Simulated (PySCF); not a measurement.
## Single-point calculation, with input and output: Si$_{2}$H$_{4}$SCl (charge +1)

Si$_{2}$H$_{4}$SCl, charge +1, computed with MP2/def2-SVP, RHF (PySCF 2.14.0).

The geometry is that of the parent species in another charge or spin state. The geometry comes from this level: GFN2-xTB.

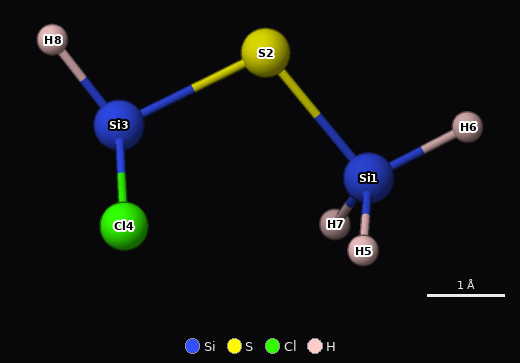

Fig. 1: The structure as given in the input (ball-and-stick view, seen at a tilt; atoms are numbered from 1 in the order of the input).

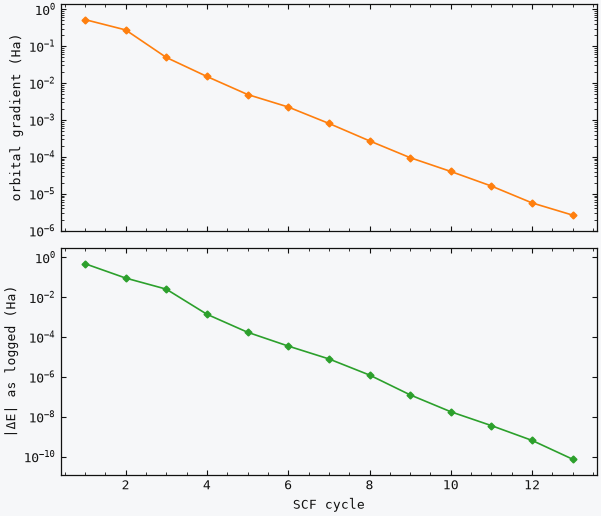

Fig. 2: Convergence of the self-consistent field: orbital gradient and size of the energy change against the SCF cycle. The residual falls at every step.

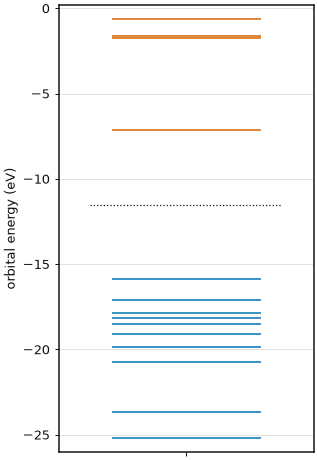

Fig. 3: Orbital energies near the frontier (SCF reference); the dotted line parts filled from empty levels, and levels within 0.02 eV of each other stand side by side. Highest filled −15.88 eV, lowest empty −7.16 eV, 8.72 eV apart.

The input and output of the run follow.

**Input file (run.py)**
```python
from pyscf import gto, scf, mp

system = gto.Mole()
system.atom = '''
Si  -0.668190   1.360740  -0.170880
S    0.313710   0.096520   1.271460
Si   0.388830  -1.840730   0.327070
Cl   1.408190  -1.780800  -1.426110
H    0.066140   1.284420  -1.425420
H   -0.591760   2.671370   0.450650
H   -2.029030   0.860730  -0.317100
H    1.112110  -2.652250   1.290320
'''
system.spin = 0
system.basis = 'def2-svp'
system.charge = 1
system.max_memory = 1860
system.verbose = 4
system.build()

hf = scf.RHF(system)
hf.conv_tol = 1e-10
hf.kernel()
if not hf.converged:
    hf = hf.newton().run(hf.mo_coeff, hf.mo_occ)

pt = mp.MP2(hf).run()
e_tot = pt.e_tot
print(f'total energy: {e_tot:.8f} hartree')
```

Launched with:
```bash
OMP_NUM_THREADS=1 python run.py
```

**Output**
```
PySCF version 2.14.0

[INPUT] num. atoms = 8
[INPUT] num. electrons = 64
[INPUT] charge = 1
[INPUT] spin (= nelec alpha-beta = 2S) = 0
[INPUT] symmetry False subgroup None
[INPUT] Mole.unit = angstrom
[INPUT] Symbol           X                Y                Z      unit          X                Y                Z       unit  Magmom
[INPUT]  1 Si    -0.668190000000   1.360740000000  -0.170880000000 AA   -1.262696099173   2.571425926741  -0.322916400166 Bohr   0.0
[INPUT]  2 S      0.313710000000   0.096520000000   1.271460000000 AA    0.592825982537   0.182396365543   2.402711178339 Bohr   0.0
[INPUT]  3 Si     0.388830000000  -1.840730000000   0.327070000000 AA    0.734782209015  -3.478475569271   0.618072723561 Bohr   0.0
[INPUT]  4 Cl     1.408190000000  -1.780800000000  -1.426110000000 AA    2.661093431351  -3.365224282625  -2.694957323503 Bohr   0.0
[INPUT]  5 H      0.066140000000   1.284420000000  -1.425420000000 AA    0.124986485879   2.427202028914  -2.693653412478 Bohr   0.0
[INPUT]  6 H     -0.591760000000   2.671370000000   0.450650000000 AA   -1.118264331473   5.048157677379   0.851605078035 Bohr   0.0
[INPUT]  7 H     -2.029030000000   0.860730000000  -0.317100000000 AA   -3.834310998526   1.626543967197  -0.599232154100 Bohr   0.0
[INPUT]  8 H      1.112110000000  -2.652250000000   1.290320000000 AA    2.101583320390  -5.012026113878   2.438351413049 Bohr   0.0

nuclear repulsion = 325.619933730382
number of shells = 44
number of NR pGTOs = 172
number of NR cGTOs = 92
basis = def2-svp
ecp = {}

******** <class 'pyscf.scf.hf.RHF'> ********
method = RHF
initial guess = minao
damping factor = 0
level_shift factor = 0
DIIS = <class 'pyscf.scf.diis.CDIIS'>
diis_start_cycle = 1
diis_space = 8
diis_damp = 0
SCF conv_tol = 1e-10
SCF conv_tol_grad = None
SCF max_cycles = 50
direct_scf = True
direct_scf_tol = 1e-13
Set gradient conv threshold to 1e-05
Initial guess from minao.
init E= -1436.89489883039
  HOMO = -0.316336800931086  LUMO = -0.122269174431277  gap/eV = 5.28085
cycle= 1 E= -1436.40891330966  delta_E= 0.486  |g|= 0.526  |ddm|= 2.68
  HOMO = -0.596075663664821  LUMO = -0.35422896508262  gap/eV = 6.58098
cycle= 2 E= -1436.50131077433  delta_E= -0.0924  |g|= 0.276  |ddm|= 1.05
  HOMO = -0.591410531097082  LUMO = -0.273192890632233  gap/eV = 8.65914
cycle= 3 E= -1436.52688870885  delta_E= -0.0256  |g|= 0.0496  |ddm|= 0.39
  HOMO = -0.579051410300287  LUMO = -0.263561662783543  gap/eV = 8.58491
cycle= 4 E= -1436.52829143596  delta_E= -0.0014  |g|= 0.0151  |ddm|= 0.0917
  HOMO = -0.583529454261141  LUMO = -0.263273103564666  gap/eV = 8.71462
cycle= 5 E= -1436.52846666166  delta_E= -0.000175  |g|= 0.00491  |ddm|= 0.033
  HOMO = -0.583217479351381  LUMO = -0.263359469104528  gap/eV = 8.70378
cycle= 6 E= -1436.52850207026  delta_E= -3.54e-05  |g|= 0.00225  |ddm|= 0.0157
  HOMO = -0.583615489707372  LUMO = -0.263190302526874  gap/eV = 8.71921
cycle= 7 E= -1436.52851009094  delta_E= -8.02e-06  |g|= 0.000809  |ddm|= 0.00853
  HOMO = -0.583633343601998  LUMO = -0.263059882316082  gap/eV = 8.72325
cycle= 8 E= -1436.5285113326  delta_E= -1.24e-06  |g|= 0.000272  |ddm|= 0.00379
  HOMO = -0.583659892790292  LUMO = -0.263058885196844  gap/eV = 8.72400
cycle= 9 E= -1436.5285114574  delta_E= -1.25e-07  |g|= 9.53e-05  |ddm|= 0.00123
  HOMO = -0.583659262622142  LUMO = -0.26305863657103  gap/eV = 8.72399
cycle= 10 E= -1436.52851147514  delta_E= -1.77e-08  |g|= 4.03e-05  |ddm|= 0.000457
  HOMO = -0.583663095796983  LUMO = -0.263061243686086  gap/eV = 8.72402
cycle= 11 E= -1436.5285114787  delta_E= -3.56e-09  |g|= 1.62e-05  |ddm|= 0.000212
  HOMO = -0.58366229933777  LUMO = -0.2630590750304  gap/eV = 8.72406
cycle= 12 E= -1436.52851147934  delta_E= -6.43e-10  |g|= 5.66e-06  |ddm|= 9.55e-05
  HOMO = -0.583662282055532  LUMO = -0.263059483920522  gap/eV = 8.72405
cycle= 13 E= -1436.52851147941  delta_E= -7.28e-11  |g|= 2.64e-06  |ddm|= 2.88e-05
  HOMO = -0.583662068711775  LUMO = -0.263059014652296  gap/eV = 8.72405
Extra cycle  E= -1436.52851147942  delta_E= -1.07e-11  |g|= 1.6e-06  |ddm|= 7.23e-06
converged SCF energy = -1436.52851147942

******** <class 'pyscf.mp.mp2.RMP2'> ********
nocc = 32, nmo = 92
E(RMP2) = -1437.01313327545  E_corr = -0.484621796024052
E(SCS-RMP2) = -1437.01207793845  E_corr = -0.483566459026671
E_corr(same-spin) = -0.113053495617913
E_corr(oppo-spin) = -0.371568300406138
total energy: -1437.01313328 hartree
```

**Summary**

```csv
quantity,value
outcome,converged
total energy,−1437.013133 hartree
SCF energy,−1436.528511 hartree
correlation energy,−0.484622 hartree
basis functions,92
HOMO of the SCF reference,−15.88 eV
LUMO of the SCF reference,−7.16 eV
hardware,"1 thread of Arm Neoverse V1, 24 GiB of memory available, shared host"
wall time,2.9 s
peak memory,0.27 GiB
```

**Notes**

Also noted for this run: dipole of an ion depends on the origin.
